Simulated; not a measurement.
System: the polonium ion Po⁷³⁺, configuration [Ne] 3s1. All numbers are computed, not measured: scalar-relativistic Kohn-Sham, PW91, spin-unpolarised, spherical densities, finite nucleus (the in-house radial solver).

```
Z 84
configuration [Ne] 3s1 3p0 4s0 3d0 4f0
relativity scalar-relativistic
functional pw91,pw91
spin unpolarised
nucleus finite rms 5.5628 fm
c 137.035999084
```

The run was one of a batch (task.json lists them), launched with:
```bash
python run_ks.py task.json out
```

Wanted: the electron density ρ(r) on a logarithmic scale.

The density falls from 1.4×10⁶ electrons/bohr³ at the inner end (r = 0.00060 bohr) to 0.001 at r = 0.435 bohr, a common measure of the size of an atom or ion. The highest occupied orbital, 3s (⟨r⟩ = 0.155 bohr, −9665 eV), is also the most diffuse and sets the fall-off far out: over the last part drawn ln ρ falls by 44 per bohr, against 2√(−2ε) = 53 for the pure exponential. The steps in the slope mark the shells; the radial density has its minima at 0.022 bohr.

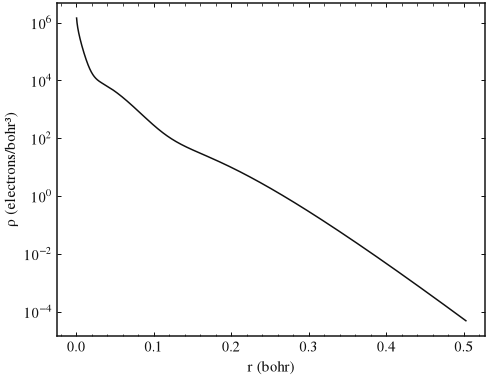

Cost: the run behind this took 0.07 s of wall time on one thread of Intel Xeon Platinum 8375C. The host was shared, so the time is rough.
